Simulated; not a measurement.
For V²⁺ in [Ar] 3d3, the spin moment of the 3d shell is fixed at a series of values. All numbers are computed, not measured: scalar-relativistic Kohn-Sham, PBE, spin-polarised, spherical densities, point nucleus (the in-house radial solver). Wanted, and plotted below: the energy and the exchange splitting.

The energy falls with the moment, to −2.05 eV at M = 3 μB, the largest moment run, in line with Hund's first rule (at fractional spins the functional's fractional-spin error adds to the fall). A fit E = −I M²/4 gives an exchange integral I of about 0.91 eV, and the exchange splitting grows nearly in proportion to M, to 2.77 eV (0.92 eV per μB).

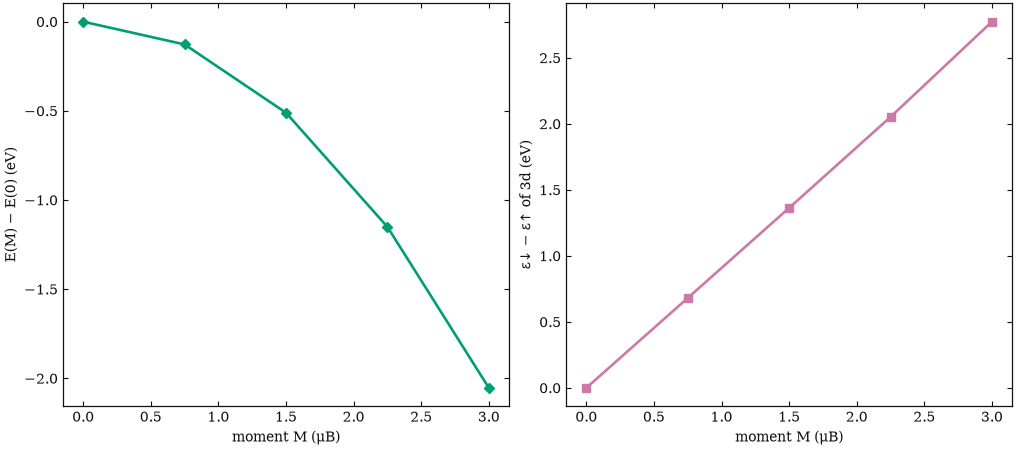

Run times: 5 timed runs behind this needed 0.08 s of wall time each, on one thread (processor not recorded).
